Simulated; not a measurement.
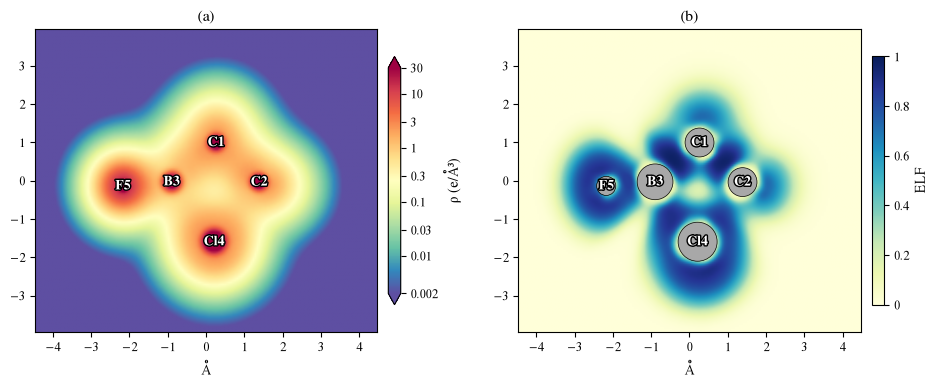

*C₂H₄BClF (charge +1). (a) electron density; (b) ELF on the plane of atoms C1, C2 and Cl4. Grey discs cover the atomic cores in the ELF map.*

Geometry: PBE-D3(BJ)/def2-SVP.

Computed with an electronic-structure code, isolated molecule in a Gaussian basis; Kohn-Sham density functional theory, functional PBE0.

```yaml
atoms:
  - { symbol: C, position_ang: [-0.1399, -0.1534, -1.3838] }
  - { symbol: C, position_ang: [-0.4144, 0.4833, -0.0238] }
  - { symbol: B, position_ang: [-0.8172, -1.5096, -1.0632] }
  - { symbol: Cl, position_ang: [-1.3370, -1.0600, 0.7277] }
  - { symbol: F, position_ang: [-1.0929, -2.6601, -1.5531] }
  - { symbol: H, position_ang: [0.9413, -0.2559, -1.6218] }
  - { symbol: H, position_ang: [-0.6194, 0.3788, -2.2340] }
  - { symbol: H, position_ang: [0.4398, 0.6395, 0.6597] }
  - { symbol: H, position_ang: [-1.1652, 1.2924, 0.0301] }
```

What do the fields say about this system?

The plane passes through C, B, Cl and F nuclei. B–F (1.28 Å): ρ at the midpoint is about 2.5 e/Å³; the ELF peaks at about 0.85 between the atoms (a short, strongly polar bond). C–C (1.53 Å): ρ is about 1.7 e/Å³ halfway; the ELF peaks at about 0.95 between the atoms, as expected for a shared electron pair. C–B (1.55 Å): ρ at the midpoint is about 1.5 e/Å³; the ELF peaks at about 0.95 between the atoms: localised, covalent bonding. B–Cl (1.92 Å): ρ at the midpoint is about 1 e/Å³, with its minimum of 0.72 e/Å³ about 0.6 Å from B; the ELF peaks at about 0.90 between the atoms: a shared but strongly polarised pair. C–Cl (1.95 Å): the density is about 0.96 e/Å³ at the midpoint, with its minimum of 0.84 e/Å³ about 0.8 Å from C; the ELF peaks at about 0.85 between the atoms (localised, covalent bonding). The ELF also peaks beside Cl4 and F5, away from the bonds: lone-pair regions.

The run behind this (9 atoms in its input) took 23 s of wall time on 2 threads of Intel Xeon at 2.5 GHz (Skylake/Cascade Lake). The command was `dft run input.yaml --threads 2 --pin off --max-ram 4350MiB --events-out events.jsonl --progress --plain --runs-dir runs`. The host was shared, and the program was a development build.
